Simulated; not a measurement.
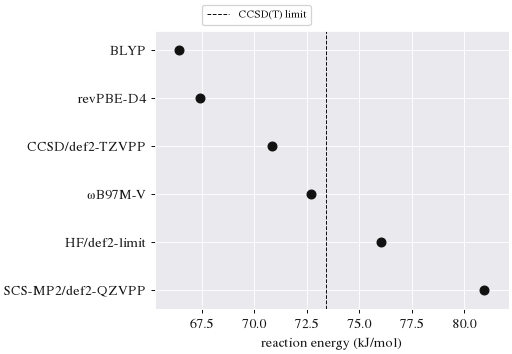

Electronic reaction energy of BIF₂ (FB(F)I) + SiH₄O (O[SiH3]) → BSiH₃OF₂ (O[SiH2]B(F)F) + HI (I) (SMILES in brackets) at several levels (functionals in def2-TZVPP unless a basis is named), isolated molecules at PBE0-D4 triple-zeta geometries, minima by their frequencies, no zero-point or thermal terms. The line is frozen-core CCSD(T) at the basis limit (MP2 extrapolated from triple and quadruple zeta, plus CCSD(T) less MP2 in a smaller set). No dispersion term is added to BLYP. The distance of CCSD/def2-TZVPP and SCS-MP2/def2-QZVPP to the limit includes basis error. Core potentials past Kr.

What range do the values span, the line included?

From 66.4 kJ/mol (BLYP) to 81.0 kJ/mol (SCS-MP2/def2-QZVPP).

Give the values.

```
             level  kJ/mol  less CCSD(T) limit
              BLYP    66.4                −7.0
         revPBE-D4    67.4                −6.0
   CCSD/def2-TZVPP    70.9                −2.6
           ωB97M-V    72.7                −0.7
     HF/def2-limit    76.0                 2.6
SCS-MP2/def2-QZVPP    81.0                 7.5
     CCSD(T) limit    73.4                 0.0
```

Caveats: outer-core shells are correlated without core-valence functions, which makes the correlated values less sure; spin-orbit coupling is left out, and with I it can shift these values; one conformer of each flexible molecule.
